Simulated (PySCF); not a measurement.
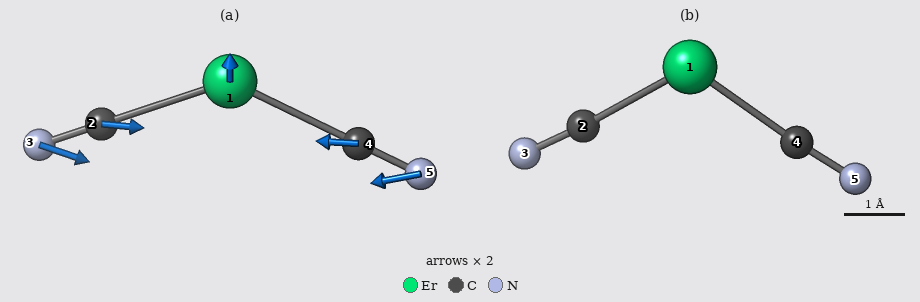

The structure of ErC2N2 (charge +1) before (left) and after (right) a relaxation, at one scale. The blue arrows give the displacements, magnified 2 times.

The picture is a ball-and-stick view, seen at a tilt.

Method: RKS PBE0, Er lcecp-1-SVP with ECP57, C def2-SVP, N def2-SVP; non-relativistic Hamiltonian with scalar-relativistic core potentials; density fitting (PySCF 2.14.0). Settings: symmetry kept (C2v).

Question: What changed between the two?

Answer: The largest moves after the best rigid fit, 0.46 Å, are those of N3 and N5. By element the largest moves are N 0.46 Å, C 0.37 Å, Er 0.27 Å. Near-neighbour distances that change, for instance: Er1–C2 2.415 → 2.225 Å. Bond angles that change, for instance: C2–Er1–C4 131.8° → 110.9°, Er1–C2–N3 180.0° → 176.3°. The energy falls by 0.481 eV in 14 geometry steps. The largest force component goes from 1.6 to 0.0023 eV/Å. The forces were under the threshold at step 10 (counted from 0), but the run went on from there. The run took 30 s on 2 threads of Arm Neoverse V2, on a shared host, peak memory 0.71 GiB.
